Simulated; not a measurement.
The input:

```
crystal:
  lattice:
    - [2.7326061896, 0.0, 0.0]
    - [0.0, 2.7326061896, 0.0]
    - [0.0, 0.0, 11.5889693207]
  atoms:
    - { symbol: Ir, position: [0.0, 0.0, 0.8328358924] }
    - { symbol: Ir, position: [0.0, 0.0, 0.1671641076] }
    - { symbol: Ir, position: [0.5, 0.5, 0.3321883396] }
    - { symbol: Ir, position: [0.0, 0.0, 0.5] }
    - { symbol: Ir, position: [0.5, 0.5, 0.6678116604] }
    - { symbol: Rh, position: [0.5, 0.5, 0.0] }
basis:
  ecutwfc: 420
kpoints:
  mp_grid: { grid: [14, 14, 4] }
  band_path:
    path:
      - [[0.0, 0.0, 0.0], [0.0, 0.5, 0.0], [0.5, 0.5, 0.0], [0.0, 0.0, 0.0], [0.0, 0.0, 0.5], [0.0, 0.5, 0.5], [0.5, 0.5, 0.5], [0.0, 0.0, 0.5]]
      - [[0.0, 0.5, 0.0], [0.0, 0.5, 0.5]]
      - [[0.5, 0.5, 0.0], [0.5, 0.5, 0.5]]
    npoints: 14
hamiltonian:
  xc: pbe
scf:
  occupations: { method: gaussian, width: 0.1 }
  n_extra_bands: 15
output:
  forces: true
  stress: true
  eigenvalues: true
  populations: true
  dos: { projected: true, de: 0.02, nscf_kmesh: { grid: [17, 17, 5] } }
  bader: true
  write_density: true
  write_potential: true
  elf: true
  volumetric_format: npy
```

Launched with:
```bash
dft run input.yaml --threads 1 --pin off --max-ram 2560MiB --backend cpu --events-out ev --progress --plain --runs-dir out
```

What does the calculation give for the electronic structure? The path is Γ–X–M–Γ–Z–R–A–Z|X–R|M–A.

A metal: bands cross the Fermi level along this path. Bands cross the Fermi level on every line of the path. At Γ the nearest levels lie 0.32 eV below and 0.20 eV above the Fermi level. The density of states at the Fermi level is about 6.2 per eV and cell (mean within 0.25 eV), or 1 per atom.

The structure is an invented one, so it need not be a known or stable phase. Spin-orbit coupling is left out, which matters for Ir.

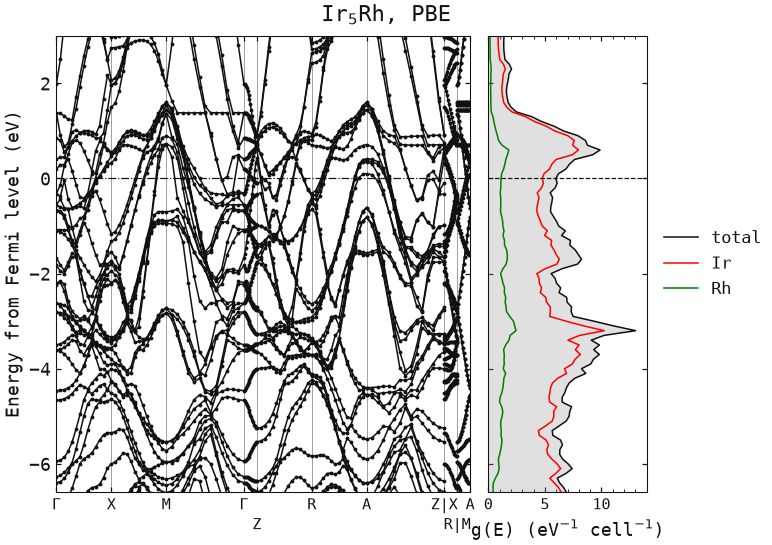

Band structure and density of states. Energies are counted from the Fermi level. The partial curves are projected on Löwdin-orthogonalised atomic shells.

The PBE single point behind this (6 atoms in its input) took 69 s of wall time on one thread of Intel Xeon 6975P-C (Granite Rapids), with a peak memory of 0.81 GiB. The host was shared, and the program was a development build.
